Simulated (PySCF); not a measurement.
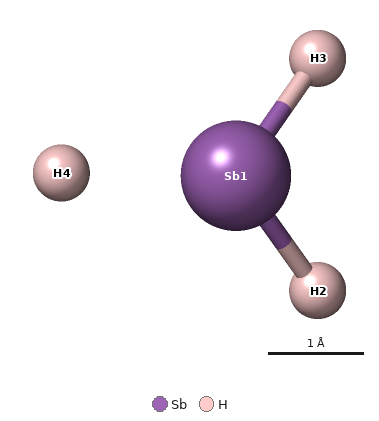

The input geometry (ball-and-stick view, seen at a tilt; atoms are numbered from 1 in the order of the input). Sticks mark near contacts. Bond lengths as drawn: H–Sb 1.71 Å.

**Single-point calculation, with input and output: SbH$_{3}$**

SbH$_{3}$, computed with PBE/STO-3G, RKS (PySCF 2.14.0).

A bond length was changed on purpose from its optimised value.

Input file (run.py)
```python
from pyscf import gto, dft

molecule = gto.M(
    atom='''
Sb       0.814937      -1.075622      -0.347604
H        1.202537      -0.693622       1.270796
H       -0.680463      -1.750222       0.125796
H       -0.261000       1.221900      -0.698300
''',
    basis='sto-3g',
    max_memory=1860,
    verbose=3,
)

calc0 = dft.RKS(molecule, xc='pbe')
calc0.conv_tol = 1e-10
calc0.grids.level = 5
calc0.kernel()
if not calc0.converged:
    calc0 = calc0.newton().run(calc0.mo_coeff, calc0.mo_occ)

energy = calc0.e_tot
print('Final energy', energy)
```

Machine: 1 thread of Arm Neoverse V1, 24 GiB of memory available, shared host.

Launched with:
```bash
OMP_NUM_THREADS=1 python run.py
```

What the program printed
```
converged SCF energy = -6254.476560958
Final energy -6254.476560957998
```

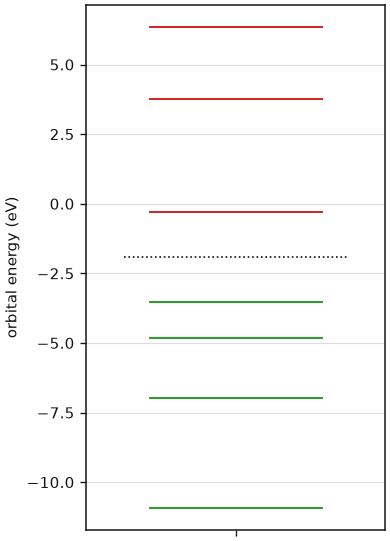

Orbital energies near the frontier; the dotted line parts filled from empty levels, and levels within 0.02 eV of each other stand side by side. Highest filled −3.52 eV, lowest empty −0.29 eV, 3.23 eV apart.

Results in brief

| quantity | value |
| --- | --- |
| outcome | converged |
| total energy | −6254.476561 hartree |
| basis functions | 30 |
| HOMO | −3.52 eV |
| LUMO | −0.29 eV |
| dipole moment | 1.05 D |
| wall time | 3.6 s |
| peak memory | 0.23 GiB |

Notes

The record of the run, not the program, notes: no relativistic term for heavy atoms.
